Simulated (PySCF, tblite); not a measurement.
# C₇H₁₄BNO: geometry, infrared bands and NMR shifts

What infrared bands and NMR shifts should C₇H₁₄BNO (`C#C[B@@H-](O)[N@@H+](C)C1CCC1`) show?

Computed with tblite 0.8.0 and PySCF 2.14.0, with density-fitted response routines of our own, on a single molecule in the gas phase. Atoms are numbered from 0 throughout.

## 1. The starting structure

24 atoms, charge 0, multiplicity 1; geometry from: force field or distance geometry start.

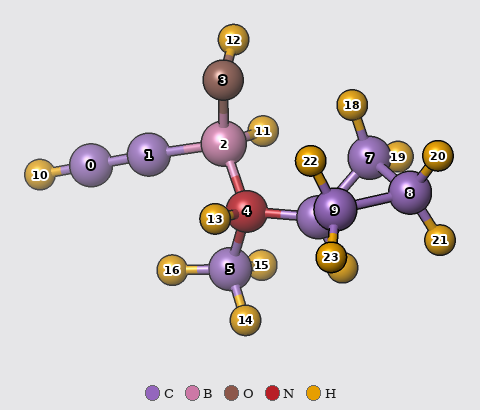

As it starts; carbon purple, boron pink, oxygen brown, nitrogen red, hydrogen amber, atoms numbered.

## 2. Geometry optimisation with GFN2-xTB

The job: settings as JSON, then the geometry in Å.

```
{"job": {"kind": "relax", "xc": "GFN2-xTB", "basis": "xTB"}, "charge": 0, "multiplicity": 1}
C     -3.741500    -1.038000     0.548700
C     -2.705100    -0.729200    -0.002100
B     -1.351500    -0.378500    -0.668300
O     -1.580400     0.581600    -1.755400
N     -0.390800     0.033600     0.396700
C     -0.506200    -0.903400     1.491800
C      0.967100     0.173000     0.043900
C      1.440900    -0.073900    -1.347600
C      2.600900     0.828800    -0.961600
C      1.527300     1.565400    -0.157500
H     -4.659700    -1.308000     1.033400
H     -0.939100    -1.369800    -1.177600
H     -1.775300     0.073800    -2.555300
H     -0.710600     0.957000     0.763300
H      0.191400    -0.554500     2.311200
H     -0.181200    -1.913900     1.184300
H     -1.544700    -0.914200     1.883900
H      1.626200    -0.373500     0.761600
H      0.893500     0.481400    -2.151100
H      1.719500    -1.109800    -1.587800
H      2.992900     1.458200    -1.772800
H      3.348600     0.311600    -0.333100
H      0.879500     2.142700    -0.839500
H      1.886500     2.079400     0.731900
```

Started as:

```sh
> OMP_NUM_THREADS=1 python probes_run.py task.json out
```

This one command runs all jobs of the session in turn.

Log:

```text
step      E/eV     max force
  0    -822.94779    3.395
  1    -823.34613    3.803
  2    -823.35758    6.758
  3    -823.67226    0.903
  4    -823.75232    0.999
  5    -823.84596    1.438
  6    -823.89219    0.765
  7    -823.92972    0.376
  8    -823.96028    0.559
  9    -823.98211    0.570
 10    -823.99947    0.318
 11    -824.01792    0.292
 12    -824.03897    0.515
 13    -824.05968    0.518
 14    -824.07525    0.332
 15    -824.08645    0.286
 16    -824.09663    0.341
 17    -824.10638    0.397
 18    -824.11567    0.264
 19    -824.12517    0.246
 20    -824.13515    0.257
 21    -824.14542    0.286
 22    -824.15542    0.235
 23    -824.16498    0.236
 24    -824.17473    0.249
 25    -824.18464    0.315
 26    -824.19393    0.240
 27    -824.20253    0.171
 28    -824.21007    0.253
 29    -824.21671    0.267
 30    -824.22199    0.192
 31    -824.22695    0.153
 32    -824.22997    0.122
 33    -824.23305    0.149
 34    -824.23518    0.102
 35    -824.23705    0.080
 36    -824.23862    0.076
 37    -824.23994    0.087
 38    -824.24093    0.084
 39    -824.24176    0.061
 40    -824.24256    0.070
 41    -824.24351    0.088
 42    -824.24460    0.083
 43    -824.24588    0.072
 44    -824.24715    0.076
 45    -824.24866    0.105
 46    -824.25000    0.110
 47    -824.25148    0.092
 48    -824.25254    0.126
 49    -824.25391    0.091
 50    -824.25532    0.140
 51    -824.25741    0.150
 52    -824.25944    0.203
 53    -824.26166    0.107
 54    -824.26025    0.661
 55    -824.26512    0.113
 56    -824.26679    0.103
 57    -824.27162    0.384
 58    -824.27395    0.131
 59    -824.27721    0.122
 60    -824.28081    0.411
 61    -824.28345    0.119
 62    -824.28586    0.105
 63    -824.28077    1.294
 64    -824.29545    0.153
 65    -824.29934    0.176
 66    -824.28370    1.520
 67    -824.30560    0.198
 68    -824.30844    0.238
 69    -824.31080    0.804
 70    -824.31548    0.262
 71    -824.31766    0.210
 72    -824.32331    0.275
 73    -824.32505    0.082
 74    -824.32627    0.093
 75    -824.32808    0.072
 76    -824.33010    0.166
 77    -824.33181    0.081
 78    -824.33343    0.082
 79    -824.33452    0.066
 80    -824.33571    0.070
 81    -824.33714    0.068
 82    -824.33872    0.089
 83    -824.34057    0.097
 84    -824.34239    0.082
 85    -824.34369    0.066
 86    -824.34458    0.081
 87    -824.34546    0.091
 88    -824.34645    0.089
 89    -824.34748    0.092
 90    -824.34846    0.062
 91    -824.34927    0.044
 92    -824.34975    0.047
 93    -824.35045    0.059
 94    -824.35096    0.058
 95    -824.35130    0.046
 96    -824.35156    0.040
 97    -824.35186    0.040
 98    -824.35223    0.049
 99    -824.35272    0.059
100    -824.35331    0.056
101    -824.35399    0.066
102    -824.35484    0.099
103    -824.35594    0.132
104    -824.35727    0.158
105    -824.35893    0.160
106    -824.36119    0.158
107    -824.36374    0.317
108    -824.36579    0.375
109    -824.36870    0.119
110    -824.37168    0.169
111    -824.37386    0.137
112    -824.37693    0.138
113    -824.38124    0.156
114    -824.38500    0.153
115    -824.38899    0.153
116    -824.39203    0.161
117    -824.39495    0.171
118    -824.39914    0.124
119    -824.40247    0.160
120    -824.40896    0.225
121    -824.41549    0.149
122    -824.42116    0.346
123    -824.42569    0.190
124    -824.42764    0.341
125    -824.43567    0.236
126    -824.43946    0.105
127    -824.44287    0.101
128    -824.44601    0.113
129    -824.44832    0.104
130    -824.45094    0.109
131    -824.45324    0.076
132    -824.45506    0.074
133    -824.45682    0.088
134    -824.45883    0.088
135    -824.46052    0.084
136    -824.46145    0.089
137    -824.46240    0.103
138    -824.46353    0.095
139    -824.46490    0.069
140    -824.46611    0.065
141    -824.46698    0.065
142    -824.46767    0.052
143    -824.46838    0.046
144    -824.46902    0.047
145    -824.46947    0.047
146    -824.46976    0.048
147    -824.47000    0.030
148    -824.47023    0.034
149    -824.47040    0.025
150    -824.47049    0.017
151    -824.47055    0.017
152    -824.47060    0.017
153    -824.47065    0.020
154    -824.47069    0.025
155    -824.47073    0.024
156    -824.47077    0.018
157    -824.47083    0.021
158    -824.47090    0.025
159    -824.47096    0.014
160    -824.47100    0.016
161    -824.47102    0.016
162    -824.47106    0.016
163    -824.47110    0.020
164    -824.47114    0.012
165    -824.47116    0.013
166    -824.47118    0.013
167    -824.47119    0.010
```

Along the way: (not every step is listed)

| step | energy from step 0 (eV) | largest force (eV/Å) |
| --- | --- | --- |
| 0 | 0.0000 | 3.3950 |
| 1 | -0.3983 | 3.8027 |
| 2 | -0.4098 | 6.7579 |
| 3 | -0.7245 | 0.9030 |
| 4 | -0.8045 | 0.9990 |
| 5 | -0.8982 | 1.4382 |
| 6 | -0.9444 | 0.7647 |
| 7 | -0.9819 | 0.3764 |
| 8 | -1.0125 | 0.5590 |
| 23 | -1.2172 | 0.2358 |
| 38 | -1.2931 | 0.0845 |
| 53 | -1.3139 | 0.1069 |
| 68 | -1.3606 | 0.2378 |
| 83 | -1.3928 | 0.0973 |
| 98 | -1.4044 | 0.0486 |
| 113 | -1.4334 | 0.1562 |
| 128 | -1.4982 | 0.1131 |
| 143 | -1.5206 | 0.0457 |
| 158 | -1.5231 | 0.0247 |
| 162 | -1.5233 | 0.0155 |
| 163 | -1.5233 | 0.0202 |
| 164 | -1.5233 | 0.0118 |
| 165 | -1.5234 | 0.0130 |
| 166 | -1.5234 | 0.0126 |
| 167 | -1.5234 | 0.0099 |

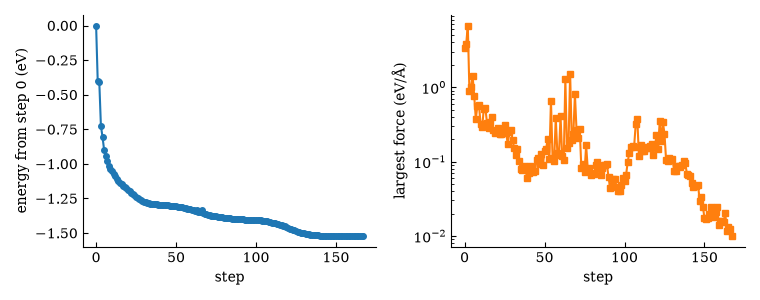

Energy and largest force along the relaxation.

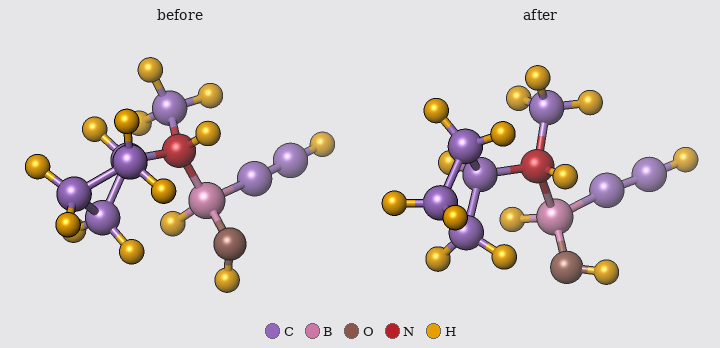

Before and after, at one scale.

Distances of close pairs at the start and the end, largest changes first:

| bond | before (Å) | after (Å) | change (Å) |
| --- | --- | --- | --- |
| B2–N4 | 1.492 | 1.794 | +0.301 |
| B2–O3 | 1.468 | 1.420 | -0.048 |
| N4–C6 | 1.410 | 1.456 | +0.047 |
| C6–C7 | 1.491 | 1.536 | +0.045 |
| C5–H14 | 1.131 | 1.093 | -0.038 |
| C7–H18 | 1.120 | 1.086 | -0.034 |
| C6–C9 | 1.514 | 1.543 | +0.028 |
| C6–H17 | 1.117 | 1.091 | -0.026 |

The final coordinates are the input of the step that follows.

## 3. Infrared spectrum with GFN2-xTB

The job: settings as JSON, then the geometry in Å.

```
{"job": {"kind": "ir", "xc": "GFN2-xTB", "basis": "xTB"}, "charge": 0, "multiplicity": 1}
C     -3.829816    -1.242081     0.405261
C     -2.729664    -1.175808    -0.074730
B     -1.375891    -1.065031    -0.835891
O     -1.447982    -0.383102    -2.079719
N     -0.387138     0.017200     0.197546
C     -0.629632    -0.163352     1.623707
C      1.031201    -0.086433    -0.116958
C      1.449265     0.230517    -1.560126
C      2.556102     1.151870    -1.024884
C      1.943554     1.053189     0.381377
H     -4.781568    -1.323400     0.848780
H     -0.716712    -2.051255    -0.877737
H     -2.249872     0.130752    -2.162391
H     -0.714437     0.936873    -0.093345
H     -0.053122     0.545163     2.224227
H     -0.345089    -1.177335     1.900422
H     -1.690590    -0.041344     1.829925
H      1.367162    -1.072141     0.209514
H      0.669304     0.749263    -2.109504
H      1.769241    -0.623120    -2.149629
H      2.593502     2.150277    -1.454915
H      3.546512     0.707045    -1.086171
H      1.384675     1.947566     0.657246
H      2.629258     0.804453     1.189016
```

Log:

```text
mode    cm-1     km/mol
  1     -14.6      1.18
  2      59.1      0.78
  3      90.4      0.76
  4     110.9      0.19
  5     153.3      2.02
  6     172.4      3.01
  7     194.7      0.39
  8     224.3     13.74
  9     261.4      5.23
 10     288.7      2.79
 11     313.3      7.18
 12     363.4     54.06
 13     453.0      0.42
 14     469.3     27.64
 15     484.5     35.54
 16     545.9    258.02
 17     668.9     17.83
 18     680.6     35.27
 19     688.8     26.61
 20     800.3      3.95
 21     811.7     17.84
 22     818.2     53.42
 23     904.8     33.96
 24     917.7     45.48
 25     978.1      5.15
 26     990.0      0.35
 27    1020.6    115.88
 28    1026.9     36.21
 29    1035.1      0.66
 30    1041.8     29.21
 31    1069.1     29.49
 32    1080.5     22.40
 33    1099.5      2.73
 34    1135.7    179.97
 35    1144.1     88.41
 36    1163.2     53.03
 37    1174.4     11.37
 38    1188.6      1.69
 39    1225.6      6.62
 40    1232.4      3.24
 41    1245.5      1.82
 42    1256.3      3.11
 43    1260.5      0.73
 44    1299.3      7.90
 45    1372.1     55.76
 46    1410.4      2.52
 47    1468.5      6.24
 48    1473.7      2.63
 49    1474.4      1.08
 50    1486.3     15.61
 51    1494.1      1.35
 52    2222.5      1.98
 53    2482.4    208.34
 54    2965.7     44.23
 55    2971.8     11.39
 56    2988.7     29.05
 57    3009.2     31.76
 58    3014.3     50.97
 59    3025.9     45.79
 60    3032.7     13.68
 61    3043.5      6.82
 62    3044.4     41.95
 63    3051.5     17.20
 64    3321.9      2.74
 65    3339.5     16.74
 66    3647.1      3.90
```

The strongest bands and the atoms that carry them (share of the mass-weighted mode):

| cm⁻¹ | km/mol | atoms |
| --- | --- | --- |
| 363 | 54.1 | H12 76 %, C1 11 % |
| 546 | 258.0 | B2 34 %, N4 23 %, O3 11 % |
| 818 | 53.4 | B2 26 % |
| 1021 | 115.9 | H11 48 %, H13 22 % |
| 1136 | 180.0 | H11 24 %, H12 22 %, B2 22 % |
| 1144 | 88.4 | N4 18 %, C5 14 %, H14 10 % |
| 1372 | 55.8 | H13 41 %, H17 27 %, C6 15 %, N4 11 % |
| 2482 | 208.3 | H11 93 % |

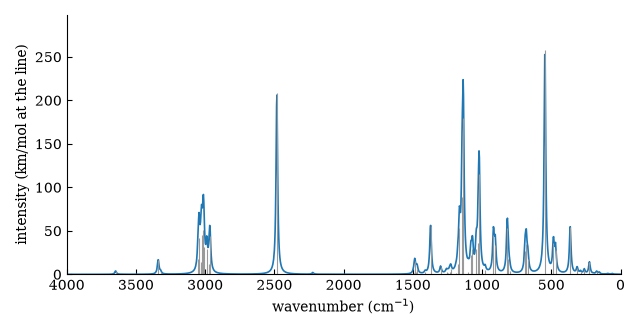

The infrared spectrum from these modes, unscaled. Lines are broadened to a width of 14 cm⁻¹ (Lorentzian).

## 4. Shielding tensors: PBE0/pcSseg-1

Same as in step 3 but for these lines:

```diff
@@ -1,2 +1,2 @@
-{"job": {"kind": "ir", "xc": "GFN2-xTB", "basis": "xTB"}, "charge": 0, "multiplicity": 1}
+{"job": {"kind": "nmr", "xc": "PBE0", "basis": "pcSseg-1"}, "charge": 0, "multiplicity": 1}
 C     -3.829816    -1.242081     0.405261
```

With the program's defaults for keys left out, this is: GIAO PBE0/pcSseg-1 NMR shielding, non-relativistic, gas phase.

Log:

```text
coarse grid: 19520 points
cycle   1  E = -429.1794525194  dE =  1.278e+00  |g| = 8.168e-01  |ddm| = 4.309e+00
cycle   2  E = -429.0406488735  dE =  1.388e-01  |g| = 1.188e+00  |ddm| = 1.990e+00
cycle   3  E = -429.3189116326  dE = -2.783e-01  |g| = 1.695e-01  |ddm| = 1.300e+00
cycle   4  E = -429.3245521756  dE = -5.641e-03  |g| = 6.740e-02  |ddm| = 1.724e-01
cycle   5  E = -429.3252666548  dE = -7.145e-04  |g| = 4.075e-02  |ddm| = 6.978e-02
cycle   6  E = -429.3256714501  dE = -4.048e-04  |g| = 5.216e-03  |ddm| = 3.282e-02
cycle   7  E = -429.3256773452  dE = -5.895e-06  |g| = 1.413e-03  |ddm| = 5.340e-03
final grid: 187072 points
cycle   8  E = -429.3966124334  dE = -8.108e-05  |g| = 1.084e-02  |ddm| = 5.382e-02
cycle   9  E = -429.3966002632  dE =  1.217e-05  |g| = 1.317e-02  |ddm| = 2.050e-02
cycle  10  E = -429.3966413412  dE = -4.108e-05  |g| = 1.443e-03  |ddm| = 1.147e-02
cycle  11  E = -429.3966417157  dE = -3.745e-07  |g| = 4.785e-04  |ddm| = 1.416e-03
cycle  12  E = -429.3966417520  dE = -3.628e-08  |g| = 2.344e-04  |ddm| = 4.656e-04
cycle  13  E = -429.3966417650  dE = -1.305e-08  |g| = 7.061e-05  |ddm| = 2.252e-04
cycle  14  E = -429.3966417661  dE = -1.074e-09  |g| = 1.623e-05  |ddm| = 5.766e-05
cycle  15  E = -429.3966417662  dE = -5.696e-11  |g| = 3.450e-06  |ddm| = 1.815e-05
converged SCF energy = -429.3966417662

GIAO shielding tensors (ppm)
atom      isotropic    diamagn.    paramagn.     s11        s22        s33       span
  0 C       94.559     261.586    -167.027     19.996     26.761    236.919    216.923
  1 C       85.247     259.781    -174.534    -23.143    -15.387    294.270    317.413
  2 B      102.466     189.137     -86.671     87.052    102.730    117.616     30.564
  3 O      262.308     385.439    -123.131    233.540    252.681    300.702     67.162
  4 N      167.452     325.138    -157.686    122.159    176.422    203.774     81.615
  5 C      152.996     248.045     -95.048    133.076    144.102    181.812     48.736
  6 C      129.698     245.783    -116.085    107.906    125.371    155.817     47.911
  7 C      158.453     247.080     -88.626    140.839    153.201    181.320     40.481
  8 C      172.313     254.352     -82.038    163.092    170.134    183.714     20.622
  9 C      155.591     250.535     -94.944    139.436    148.047    179.291     39.855
 10 H       29.960      33.993      -4.033     25.070     25.224     39.587     14.518
 11 H       28.723      30.656      -1.933     26.775     28.501     30.893      4.118
 12 H       30.550      31.117      -0.567     23.829     27.492     40.330     16.500
 13 H       30.907      37.412      -6.505     26.276     30.532     35.914      9.637
 14 H       29.554      31.555      -2.001     24.408     29.163     35.092     10.684
 15 H       29.890      31.236      -1.346     26.671     26.949     36.049      9.378
 16 H       28.117      31.671      -3.554     22.242     28.260     33.848     11.607
 17 H       28.565      33.138      -4.573     25.244     29.080     31.371      6.126
 18 H       28.310      30.929      -2.620     22.818     29.100     33.011     10.193
 19 H       29.090      30.023      -0.933     24.864     27.779     34.627      9.762
 20 H       29.876      29.411       0.465     25.933     26.887     36.808     10.876
 21 H       29.862      29.700       0.162     26.647     26.770     36.169      9.523
 22 H       30.041      32.338      -2.296     26.478     29.799     33.847      7.369
 23 H       29.232      30.664      -1.432     25.162     27.402     35.130      9.968
```

Run time: 1.9 min. Hardware: 1 thread of Arm Neoverse N1, shared host; peak memory 1.1 GiB.

The references, computed at this level on geometries of the same kind, shield at (ppm): 1H TMS 31.72, 13C TMS 186.9, 15N NH3 267.7, 17O H2O 336.1, 11B BF3·OEt2 100.1. Their shielding less the atom's gives the shift. The references are single molecules in the gas phase, so shifts against H2O, NH3, PH3, H3PO4 or CFCl3 are not on the usual liquid scales and can be off by tens of ppm. Atoms listed in one row are averaged.

| atoms | environment | σ (ppm) | δ (ppm) | δ scaled to CDCl3 |
| --- | --- | --- | --- | --- |
| C1 | alkyne carbon | 85.2 | 101.7 | 97.3 |
| C0 | terminal alkyne carbon | 94.6 | 92.4 | 88.2 |
| C6 | sp3 CH bonded to N | 129.7 | 57.2 | 53.9 |
| C5 | methyl carbon bonded to N | 153.0 | 33.9 | 31.2 |
| C9 | sp3 CH2 in a ring | 155.6 | 31.3 | 28.7 |
| C7 | sp3 CH2 in a ring | 158.5 | 28.5 | 25.9 |
| C8 | sp3 CH2 in a ring | 172.3 | 14.6 | 12.3 |
| H18 | hydrogen on an sp3 CH2 in a ring | 28.31 | 3.41 | 3.32 |
| H17 | hydrogen on an sp3 CH bonded to N | 28.57 | 3.15 | 3.08 |
| H11 | hydrogen on a boron bonded to C, N, O | 28.72 | 2.99 | – |
| H19 | hydrogen on an sp3 CH2 in a ring | 29.09 | 2.63 | 2.58 |
| H14, H15, H16 | hydrogen on a methyl carbon bonded to N | 29.19 | 2.53 | 2.49 |
| H23 | hydrogen on an sp3 CH2 in a ring | 29.23 | 2.49 | 2.45 |
| H21 | hydrogen on an sp3 CH2 in a ring | 29.86 | 1.86 | 1.85 |
| H20 | hydrogen on an sp3 CH2 in a ring | 29.88 | 1.84 | 1.84 |
| H10 | hydrogen on a terminal alkyne carbon | 29.96 | 1.76 | 1.76 |
| H22 | hydrogen on an sp3 CH2 in a ring | 30.04 | 1.68 | 1.69 |
| H12 | hydrogen on an oxygen bonded to B | 30.55 | 1.17 | – |
| H13 | hydrogen on a donor nitrogen of a Lewis adduct | 30.91 | 0.81 | – |
| B2 | boron bonded to C, N, O, H | 102.5 | -2.4 | – |
| O3 | oxygen bonded to B, H | 262.3 | 73.8 | – |
| N4 | donor nitrogen of a Lewis adduct | 167.5 | 100.3 | – |

The scaled column applies a straight-line fit of computed shieldings to shifts measured in CDCl3 (root-mean-square error 0.16 ppm for H, 1.9 ppm for C).

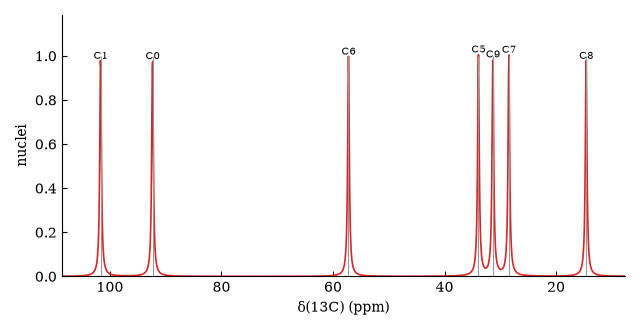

13C lines at the computed shifts, without couplings. Lines are broadened to a width of 0.35 ppm (Lorentzian).

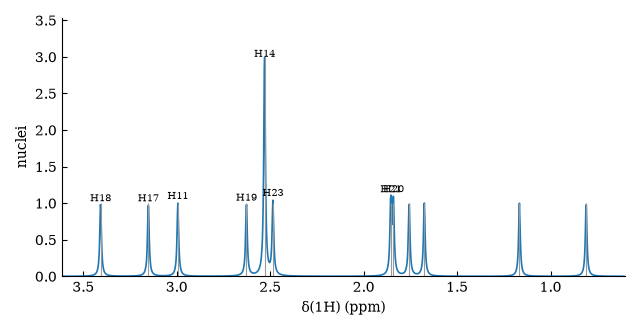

1H lines at the computed shifts, without couplings. Lines are broadened to a width of 0.01 ppm (Lorentzian).

Charges from the same density, by scheme (e):

| atoms | Mulliken | IAO | Hirshfeld | ESP fit |
| --- | --- | --- | --- | --- |
| C0 | -0.33 | -0.27 | -0.13 | -0.36 |
| C1 | -0.09 | -0.15 | -0.12 | -0.30 |
| B2 | 0.49 | 0.11 | 0.09 | 0.65 |
| O3 | -0.49 | -0.61 | -0.28 | -0.79 |
| N4 | -0.52 | -0.18 | -0.02 | -0.48 |
| C5 | -0.10 | -0.31 | -0.06 | -0.30 |
| C6 | -0.17 | -0.01 | 0.03 | 0.41 |
| C7 | -0.12 | -0.27 | -0.07 | -0.12 |
| C8 | -0.22 | -0.27 | -0.07 | -0.22 |
| C9 | -0.15 | -0.28 | -0.08 | -0.18 |

ESP fit charges:

C0 -0.36; C1 -0.30; B2 0.65; O3 -0.79; N4 -0.48; C5 -0.30; C6 0.41; C7 -0.12; C8 -0.22; C9 -0.18; H10 0.28; H11 -0.20; H12 0.42; H13 0.34; H14 0.09; H15 0.15; H16 0.17; H17 0.01; H18 0.08; H19 0.06; H20 0.08; H21 0.09; H22 0.08; H23 0.05

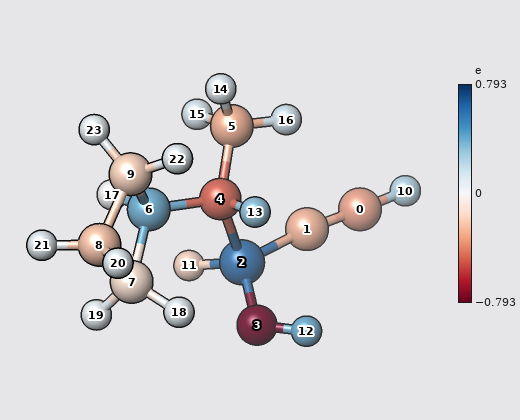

ESP fit charges, as colours on the atoms.

Mayer bond orders: C0–C1 2.56, C1–B2 0.90, B2–O3 1.04, B2–N4 0.42, N4–C5 0.94, N4–C6 0.90, C6–C7 1.03, C7–C8 1.05, C8–C9 1.05, C9–C6 1.01.

Ring of atoms C6, C7, C8, C9: NICS(0) 0.2, NICS(1) -0.6, NICS(1)zz 4.1 ppm (means of both faces).

## 5. Outcome

| quantity | value |
| --- | --- |
| strongest single infrared mode (GFN2-xTB) | 546 cm⁻¹, 258 km/mol |
| zero-point energy (GFN2-xTB) | 126.5 kcal/mol |
| 13C shifts against TMS (PBE0/pcSseg-1) | 101.7, 92.4, 57.2, 33.9, 31.3, 28.5, 14.6 ppm |
| 1H shifts against TMS (PBE0/pcSseg-1, means over atoms taken as alike) | 3.41, 3.15, 2.99, 2.63, 2.53, 2.49, 1.86, 1.84, 1.76, 1.68, 1.17, 0.81 ppm |
| 11B shifts against BF3·OEt2 (PBE0/pcSseg-1) | -2.4 ppm |
| 17O shifts against H2O (PBE0/pcSseg-1) | 73.8 ppm |
| 15N shifts against NH3 (PBE0/pcSseg-1) | 100.3 ppm |

What this shows: The optimisation took 167 steps and gained 1.523 eV; among the close pairs (by a distance rule), B2–N4 changed most, from 1.492 to 1.794 Å. The lowest mode is slightly imaginary (15i cm⁻¹), a soft motion within the noise of the Hessian, so the minimum is not strictly shown. The strongest single mode, at 546 cm⁻¹, is spread over many atoms; the largest shares are those of B2, N4. Unscaled tight-binding wavenumbers are off by several per cent, some by more. Its intensities can rank the bands wrongly. At PBE0/pcSseg-1: The widest tensor belongs to C1: span 317 ppm, with a paramagnetic part of -175 ppm.
